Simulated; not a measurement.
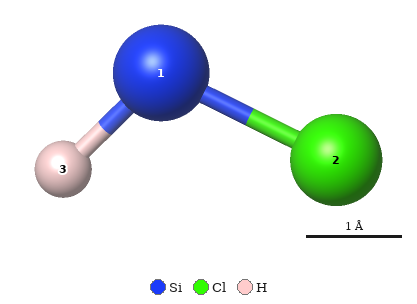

The starting structure (ball-and-stick view, seen at a tilt; atoms are numbered from 1 in the order of the input). Bond lengths as drawn: Cl–Si 2.06 Å and H–Si 1.49 Å.

**Geometry relaxation of SiHCl**

System: SiHCl.
Method: B3LYP/def2-SVP, RKS.

Figures and captions count atoms from 1; the log counts them from 0 in places.

The input:
```yaml
crystal:
  periodic: [false, false, false]
  atoms:
    - {symbol: Si, position_ang: [-0.903600, -0.642600, 0.947100]}
    - {symbol: Cl, position_ang: [-1.031600, -2.697900, 0.941300]}
    - {symbol: H, position_ang: [-2.116300, -0.079100, 0.291500]}
basis:
  gaussian:
    orbitals: def2-SVP
hamiltonian:
  xc: {name: B3LYP}
relax: {}
```

Command:
```bash
dft run run.yaml --threads 1 --pin off --max-ram 3480MiB --events-out events.jsonl --progress --plain --runs-dir runs
```

What the program printed:
```
The last accepted step is kept in runs//last_step.txt (removed where the run ends without a failure and the disk answers)
Functional definition: B3LYP
  name "B3LYP"
  parameter a0 = 0.2
  parameter ax = 0.72
  parameter ac = 0.81
  exchange = (1 - a0 - ax)*slater_x + ax*b88_x + a0*exact_x
  correlation = (1 - ac)*vwn_rpa_c + ac*lyp_c
397 factors; integrals over basis functions are off by at most 1.5e-4 eV
mean field evaluation 1: about -20410.1041 eV, gradient 1.0e1 eV
mean field evaluation 2: about -20410.2121 eV, gradient 9.0e0 eV
mean field evaluation 4: about -20410.4329 eV, gradient 2.8e-1 eV
mean field evaluation 8: about -20410.4331 eV, gradient 1.3e-2 eV
mean field -20410.43310147 eV, -750.0695817905 hartree, gradient 9.6e-6 eV, S^2 0.000000; 0 other end points of the search recorded, 0 dependent functions left out
the calculation of the forces begins
reference -20410.43328572 eV, -750.0695885617 hartree; 16, 16 occupied and 25, 25 virtual orbitals, 397 factors
relax step   1: F+E_penalty+E_count = -20410.43310147 eV  Δ(F+E_penalty+E_count) = +0.000e0 eV  max|allowed force component| = 1.536e0 eV/Å  Δτ_max = 0.0000 Å  (25 SCF iters, accepted)
these checks for a lower state are left out or cut short: starts, cluster_reference, orbital_swaps, neighbouring_geometries, increment
397 factors; integrals over basis functions are off by at most 2.3e-4 eV
mean field evaluation 16: about -20410.3817 eV, gradient 7.8e0 eV
mean field -20410.56290468 eV, -750.0743519704 hartree, gradient 1.2e-5 eV, S^2 0.000000; 0 other end points of the search recorded, 0 dependent functions left out
the calculation of the forces begins
reference -20410.56308759 eV, -750.0743586923 hartree; 16, 16 occupied and 25, 25 virtual orbitals, 397 factors
relax step   2: F+E_penalty+E_count = -20410.56290468 eV  Δ(F+E_penalty+E_count) = -1.298e-1 eV  max|allowed force component| = 7.094e-1 eV/Å  Δτ_max = 0.1949 Å  (25 SCF iters, accepted)
these checks for a lower state are left out or cut short: starts, cluster_reference, orbital_swaps, neighbouring_geometries, increment
397 factors; integrals over basis functions are off by at most 2.0e-4 eV
mean field -20410.60550037 eV, -750.0759173333 hartree, gradient 5.2e-6 eV, S^2 0.000000; 0 other end points of the search recorded, 0 dependent functions left out
the calculation of the forces begins
reference -20410.60568346 eV, -750.0759240619 hartree; 16, 16 occupied and 25, 25 virtual orbitals, 397 factors
relax step   3: F+E_penalty+E_count = -20410.60550037 eV  Δ(F+E_penalty+E_count) = -4.260e-2 eV  max|allowed force component| = 1.450e-1 eV/Å  Δτ_max = 0.0861 Å  (25 SCF iters, accepted)
these checks for a lower state are left out or cut short: starts, cluster_reference, orbital_swaps, neighbouring_geometries, increment
397 factors; integrals over basis functions are off by at most 2.0e-4 eV
mean field evaluation 32: about -20410.6060 eV, gradient 4.7e-1 eV
mean field -20410.60715065 eV, -750.0759779799 hartree, gradient 8.1e-5 eV, S^2 0.000000; 0 other end points of the search recorded, 0 dependent functions left out
the calculation of the forces begins
reference -20410.60733354 eV, -750.0759847010 hartree; 16, 16 occupied and 25, 25 virtual orbitals, 397 factors
relax step   4: F+E_penalty+E_count = -20410.60715065 eV  Δ(F+E_penalty+E_count) = -1.650e-3 eV  max|allowed force component| = 2.245e-2 eV/Å  Δτ_max = 0.0134 Å  (23 SCF iters, accepted)
these checks for a lower state are left out or cut short: starts, cluster_reference, orbital_swaps, neighbouring_geometries, increment
397 factors; integrals over basis functions are off by at most 1.9e-4 eV
mean field -20410.60719445 eV, -750.0759795895 hartree, gradient 1.9e-5 eV, S^2 0.000000; 0 other end points of the search recorded, 0 dependent functions left out
the calculation of the forces begins
reference -20410.60737730 eV, -750.0759863091 hartree; 16, 16 occupied and 25, 25 virtual orbitals, 397 factors
relax step   5: F+E_penalty+E_count = -20410.60719445 eV  Δ(F+E_penalty+E_count) = -4.380e-5 eV  max|allowed force component| = 4.537e-3 eV/Å  Δτ_max = 0.0024 Å  (18 SCF iters, accepted)
```

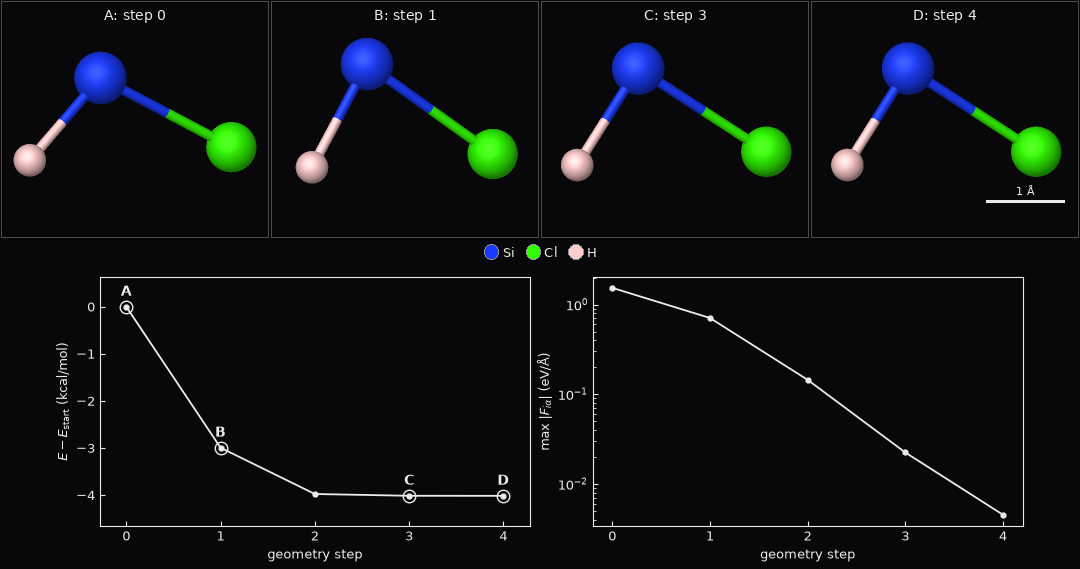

Frames of the relaxation (ball-and-stick view, seen at a tilt) above the curves, on which the letters mark them (the first geometry is step 0 here and step 1 in the log).

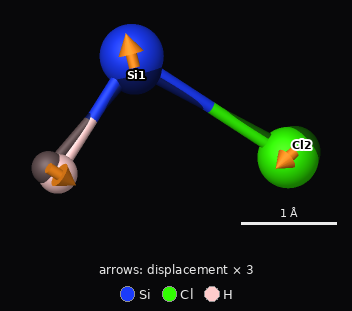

Start (faint) and end (solid) with the displacements as orange arrows, magnified 3 times (ball-and-stick view, seen at a tilt). The two geometries are laid on each other by the best rigid fit. The energy falls by 4.01 kcal/mol in 4 geometry steps. Largest force component: 1.5 eV/Å at the start, 0.0045 eV/Å at the end. The largest moves after the best rigid fit, 0.12 Å, are those of Si1 and H3. By element the largest moves are Si 0.12 Å, H 0.12 Å, Cl 0.10 Å. Among the contacts that change: Si1–H3 1.489 → 1.538 Å, Si1–Cl2 2.059 → 2.105 Å. Among the angles that change: Cl2–Si1–H3 109.0° → 95.6°. (Atoms are counted from 1 in the order of the input.)

```
397 factors; integrals over basis functions are off by at most 1.9e-4 eV
mean field -20410.60719445 eV, -750.0759795895 hartree, gradient 1.9e-5 eV, S^2 0.000000; 1 other end points of the search recorded, 0 dependent functions left out
the calculation of the forces begins
reference -20410.60737730 eV, -750.0759863091 hartree; 16, 16 occupied and 25, 25 virtual orbitals, 397 factors
Total energy: -20410.60737730 eV, -750.0759863091 hartree
Atom 0 at    -0.814526    -0.567482     0.991762 Å, force    -0.002923     0.004537    -0.001676 eV/Å
Atom 1 at    -1.105228    -2.650409     0.901098 Å, force    -0.000556    -0.003456    -0.000189 eV/Å
Atom 2 at    -2.131747    -0.201709     0.287040 Å, force     0.003479    -0.001082     0.001865 eV/Å
Dipole moment:    -0.014293     0.207701    -0.013755 e Å
```

Trajectory as extended XYZ (Å, eV, eV/Å), 5 frames, from step=1 to step=5:
```
3
Properties=species:S:1:pos:R:3:forces:R:3 step=1 energy=-20410.43310
Si   -0.9036   -0.6426    0.9471    1.5360   1.0292   0.7782
Cl   -1.0316   -2.6979    0.9413   -0.5438  -0.6357  -0.2674
H    -2.1163   -0.0791    0.2915   -0.9922  -0.3935  -0.5108
3
Properties=species:S:1:pos:R:3:forces:R:3 step=2 energy=-20410.56290
Si   -0.7716   -0.5332    1.0133   -0.7094  -0.3210  -0.3640
Cl   -1.1451   -2.6133    0.8790    0.2753  -0.0224   0.1457
H    -2.1348   -0.2731    0.2876    0.4341   0.3434   0.2184
3
Properties=species:S:1:pos:R:3:forces:R:3 step=3 energy=-20410.60550
Si   -0.8163   -0.5699    0.9909   -0.0633  -0.0634  -0.0315
Cl   -1.0986   -2.6626    0.9050   -0.0172   0.1450  -0.0134
H    -2.1366   -0.1871    0.2840    0.0805  -0.0815   0.0448
3
Properties=species:S:1:pos:R:3:forces:R:3 step=4 energy=-20410.60715
Si   -0.8146   -0.5685    0.9918   -0.0170   0.0164  -0.0095
Cl   -1.1042   -2.6515    0.9017   -0.0054  -0.0020  -0.0028
H    -2.1327   -0.1996    0.2865    0.0224  -0.0144   0.0123
3
Properties=species:S:1:pos:R:3:forces:R:3 step=5 energy=-20410.60719
Si   -0.8145   -0.5675    0.9918   -0.0029   0.0045  -0.0017
Cl   -1.1052   -2.6504    0.9011   -0.0006  -0.0035  -0.0002
H    -2.1317   -0.2017    0.2870    0.0035  -0.0011   0.0019
```

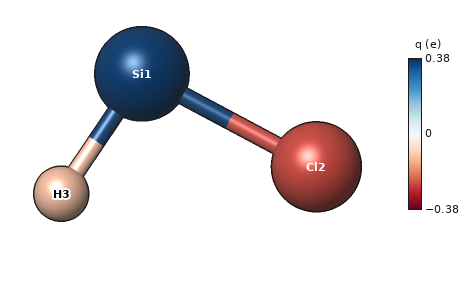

Mulliken charges, as the colour of each atom (ball-and-stick view, seen on its broad side; atoms are numbered from 1 in the order of the input). By element: Si +0.37, Cl −0.25 and H −0.12 e.

Results in brief:

| quantity | value |
| --- | --- |
| outcome | converged |
| total energy | −750.075986 hartree |
| basis functions | 41 |
| largest force | 0.006 eV/Å |
| SCF solution under orbital rotations | stable |
| dipole moment | 1.00 D |
| hardware | 1 thread of Arm Neoverse V1, 24 GiB of memory available, shared host |
| wall time | 4.2 s |
| peak memory | 0.096 GiB |
